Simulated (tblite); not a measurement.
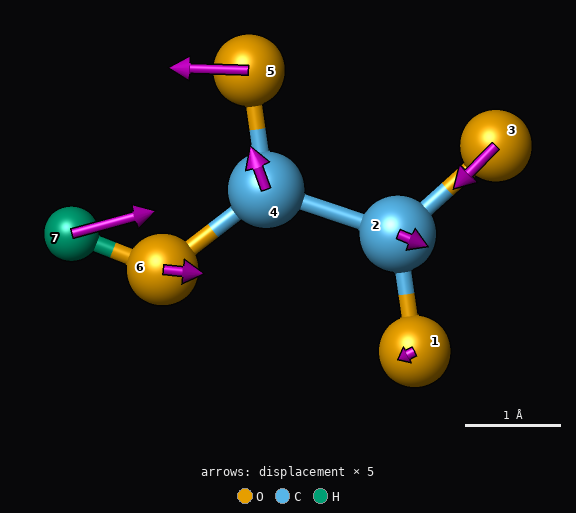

A relaxation of C₂HO₄ (charge −1). The starting structure is drawn; purple arrows show the displacements, magnified 5 times. The two geometries are superimposed by the best rigid fit.

A ball-and-stick model, seen face on.

Method: GFN2-xTB geometry optimisation, gas phase (tblite). 

**What happened in the run?**

The energy falls by 1.183 eV in 21 geometry steps. The largest move after the best rigid fit is that of H7, 0.19 Å. By element the largest moves are H 0.19 Å, O 0.17 Å, C 0.10 Å. Near-neighbour distances that change, for instance: C2–O3 1.392 → 1.232 Å, C2–C4 1.461 → 1.599 Å, C4–O5 1.274 → 1.213 Å, O6–H7 1.031 → 0.973 Å. Bond angles that change, for instance: C4–O6–H7 120.9° → 109.0°, C2–C4–O5 116.6° → 126.7°, C2–C4–O6 123.8° → 114.0°. Cost: 0.05 s on 1 thread of Arm Neoverse V2 (shared host).
